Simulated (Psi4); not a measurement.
**UBLYP/def2-SVPD run of CH5BN (SMILES B[N]C)**

Aim: the vertical ionisation energy of CH5BN at UBLYP/def2-SVPD, from 2 runs. 

Program for the calculation: Psi4 1.11.

### 1 The molecule

CH5BN has 8 atoms, charge 0, and is taken as a doublet. As SMILES, `B[N]C`. The coordinates come from a PBE0-D4/def2-TZVP relaxation.

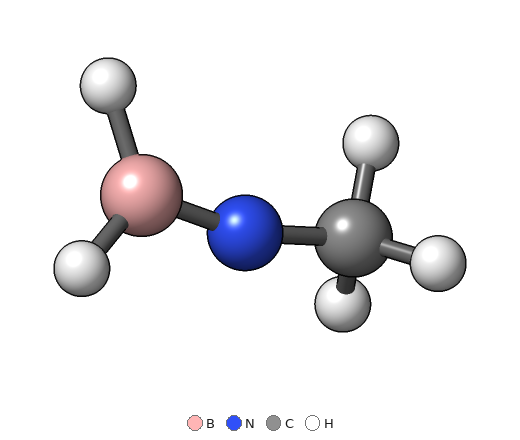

The structure, seen from a chosen angle (boron pink, nitrogen blue, carbon grey, hydrogen white).

### 2 Energy and forces at UBLYP/def2-SVPD

ch5bn.xyz

```xyz
8
CH5BN
B     -0.373900     1.096100    -0.965000
N      0.058500     0.275600    -0.008700
C      0.339600    -0.835900     0.776800
H     -1.007800     0.632300    -1.885400
H     -0.143000     2.276400    -0.921600
H     -0.096400    -0.755000     1.778600
H      1.416200    -1.018200     0.865300
H     -0.101000    -1.728600     0.304400
```

job.py

```python
import psi4

psi4.set_memory('2200 MB')
psi4.set_num_threads(1)
psi4.set_output_file('run.log', False)

with open('ch5bn.xyz') as f:
    atoms = ''.join(f.readlines()[2:])
mol = psi4.geometry('0 2\n' + atoms + 'symmetry c1\nno_reorient\nno_com')

psi4.set_options({
    'basis': 'def2-SVPD',
    'reference': 'uks',
    'puream': True,
    'e_convergence': 1e-09,
    'd_convergence': 1e-08,
    'scf_type': 'pk',
    'dft_radial_points': 99,
    'dft_spherical_points': 590,
    'maxiter': 100,
})

e, wfn = psi4.gradient('blyp', molecule=mol, return_wfn=True)
psi4.oeprop(wfn, 'MULLIKEN_CHARGES', 'QUADRUPOLE', 'DIPOLE')
print('gradient / Eh bohr^-1')
print(e.np.round(6))
print(f'energy = {wfn.energy():.10f} Eh')
```

Launch:

```
$ python job.py
```

run.log:

```text
[...]
  Running in c1 symmetry.
[...]
  Nuclear repulsion =   63.858645311702894
[...]
  Multiplicity = 2
[...]
  Nalpha       = 12
  Nbeta        = 11
[...]
    Number of basis functions: 100
[...]
   @UKS iter   1:  -120.18885958931641   -2.35393e-01   7.75785e-03 DIIS/ADIIS
[...]
   @UKS iter  13:  -120.53011125790161   -1.22071e-11   8.48598e-09 DIIS
[...]
   @S^2 Observed:                7.549826722E-01
[...]
  @UKS Final Energy:  -120.53011125790161
   => Energetics <=
    Nuclear Repulsion Energy =             63.8586453117028938
    One-Electron Energy =                -287.2873579135778641
    Two-Electron Energy =                 121.0328265250145421
    DFT Exchange-Correlation Energy =     -18.1342251810411916
    Empirical Dispersion Energy =           0.0000000000000000
    VV10 Nonlocal Energy =                  0.0000000000000000
    Total Energy =                       -120.5301112579016092
  UHF NO Occupations:
  HONO-2 :   10  A 1.9992899
  HONO-1 :   11  A 1.9990318
[...]
  -Total Gradient:
     Atom            X                  Y                   Z
    ------   -----------------  -----------------  -----------------
       1       -0.001273414951     0.000677999969    -0.002329723294
       2        0.000300667145    -0.004630292625     0.001879036859
       3       -0.000390357364    -0.001430802579    -0.000314851196
       4        0.004070863850     0.001129039141     0.006442295785
       5       -0.000411699779    -0.007475886950     0.001468977148
       6        0.003917785840    -0.000027078375    -0.009532466829
       7       -0.009989657685     0.002373370386    -0.001152565392
       8        0.003775666774     0.009381337038     0.003539734339
[...]
 Multipole Moments:
 ------------------------------------------------------------------------------------
     Multipole            Electronic (a.u.)      Nuclear  (a.u.)        Total (a.u.)
 ------------------------------------------------------------------------------------
 L = 1.  Multiply by 2.5417464519 to convert [e a0] to [Debye]
 Dipole X            :         -1.0532482            1.2200072            0.1667590
 Dipole Y            :         -4.0384717            3.4037747           -0.6346970
 Dipole Z            :          0.6173608           -0.1583590            0.4590018
 Magnitude           :                                                    0.8008317
 L = 2.  Multiply by 1.3450342976 to convert [e a0^2] to [Debye ang]
 Quadrupole XX       :        -31.1362027           15.9846468          -15.1515559
 Quadrupole XY       :         20.6236034          -20.7010770           -0.0774736
[...]
```

On the terminal:

```text
gradient / Eh bohr^-1
[[-1.273e-03  6.780e-04 -2.330e-03]
 [ 3.010e-04 -4.630e-03  1.879e-03]
 [-3.900e-04 -1.431e-03 -3.150e-04]
 [ 4.071e-03  1.129e-03  6.442e-03]
 [-4.120e-04 -7.476e-03  1.469e-03]
 [ 3.918e-03 -2.700e-05 -9.532e-03]
 [-9.990e-03  2.373e-03 -1.153e-03]
 [ 3.776e-03  9.381e-03  3.540e-03]]
energy = -120.5301112579 Eh
```

Run time: 47 s. Hardware: 1 thread of Intel Xeon Platinum 8375C at 2.90GHz (Ice Lake), shared host; peak memory 1 GiB.

### 3 The singlet cation at the same level

ch5bn.dat

```
memory 2.2 GB

molecule mol {
  1 1
  B
  N 1 1.332179
  C 2 1.38977 1 164.57208
  H 1 1.20999 2 118.68565 3 0.2536
  H 1 1.203456 4 120.25709 2 -179.9902
  H 3 1.095557 2 112.16523 1 -118.63753
  H 3 1.095506 6 109.23966 2 125.02563
  H 3 1.101909 7 107.02394 6 -115.53757
  units angstrom
  symmetry c1
  no_reorient
  no_com
}

set globals {
  puream               true
  e_convergence        1e-09
  d_convergence        1e-08
  scf_type             pk
  dft_radial_points    99
  dft_spherical_points 590
}

e, wfn = gradient("blyp/def2-SVPD", return_wfn=True)
```

Launch:

```
$ psi4 ch5bn.dat ch5bn.out -n 1
```

ch5bn.out:

```text
[...]
  Running in c1 symmetry.
[...]
  Nuclear repulsion =   63.858630363550844
[...]
  Multiplicity = 1
[...]
  Nalpha       = 11
  Nbeta        = 11
[...]
    Number of basis functions: 100
[...]
   @RKS iter   1:  -120.03907975618152   -8.56142e-02   5.45442e-03 DIIS/ADIIS
[...]
   @RKS iter  12:  -120.20047171844215   -6.87805e-12   7.13416e-09 DIIS
[...]
    Orbital Energies [Eh]
    ---------------------
    Doubly Occupied:
       1A    -14.362151     2A    -10.219557     3A     -6.807016
       4A     -1.074566     5A     -0.873640     6A     -0.722262
       7A     -0.662313     8A     -0.644679     9A     -0.629527
      10A     -0.580579    11A     -0.503455
[...]
  @RKS Final Energy:  -120.20047171844215
   => Energetics <=
    Nuclear Repulsion Energy =             63.8586303635508443
    One-Electron Energy =                -281.1583693816126015
    Two-Electron Energy =                 114.8763937959441535
    DFT Exchange-Correlation Energy =     -17.7771264963245450
    Empirical Dispersion Energy =           0.0000000000000000
    VV10 Nonlocal Energy =                  0.0000000000000000
    Total Energy =                       -120.2004717184421452
[...]
 Multipole Moments:
 ------------------------------------------------------------------------------------
     Multipole            Electronic (a.u.)      Nuclear  (a.u.)        Total (a.u.)
 ------------------------------------------------------------------------------------
 L = 1.  Multiply by 2.5417464519 to convert [e a0] to [Debye]
 Dipole X            :          0.0000847           -0.0008773           -0.0007926
 Dipole Y            :          0.6259973           -0.9056601           -0.2796629
 Dipole Z            :         -2.2455975            2.2256113           -0.0199862
 Magnitude           :                                                    0.2803772
[...]
  -Total Gradient:
     Atom            X                  Y                   Z
    ------   -----------------  -----------------  -----------------
       1       -0.000088200703    -0.020400654177    -0.043539202467
       2        0.000172413030     0.042669928064     0.024478919054
       3       -0.000263846044    -0.045154081395     0.004800610404
       4        0.000051054572     0.009085839000     0.004780300432
       5       -0.000035564119    -0.007479637342     0.010411194906
       6        0.013666078937     0.002052366173    -0.003275827074
       7       -0.013643746737     0.002170461021    -0.003230275953
       8        0.000141800838     0.017054281379     0.005576060387
[...]
```

Run time: 29 s. Hardware: 1 thread of Intel Xeon Platinum 8375C at 2.90GHz (Ice Lake), shared host; peak memory 1 GiB.

### 4 Summary of results

Level: UBLYP/def2-SVPD.

| quantity | value |
| --- | --- |
| doublet CH5BN: total energy | -120.53011 Eh |
| doublet CH5BN: dipole moment | 2.04 D |
| doublet CH5BN: HOMO energy (highest over α and β) | -5.51 eV |
| doublet CH5BN: LUMO energy (lowest over α and β) | -3.90 eV |
| doublet CH5BN: ⟨S²⟩ | 0.755 |
| doublet CH5BN: largest force on an atom | 0.551 eV/Å |
| singlet cation: total energy | -120.20047 Eh |
| singlet cation: HOMO energy | -13.70 eV |
| singlet cation: LUMO energy | -12.41 eV |
| singlet cation: HOMO–LUMO gap | 1.29 eV |
| singlet cation: largest force on an atom | 2.530 eV/Å |
| vertical ionisation energy (to the singlet cation) | 8.970 eV |

**Reading.** The vertical ionisation energy comes to 8.97 eV (207 kcal/mol). The largest force (doublet CH5BN) is 0.55 eV/Å: the shape isn't a stationary point for this species at this level. Only the singlet of the ionised species was computed; a triplet could lie lower. With no_com the log's rotational constants are taken about the origin, not the centre of mass, so they aren't the molecule's.
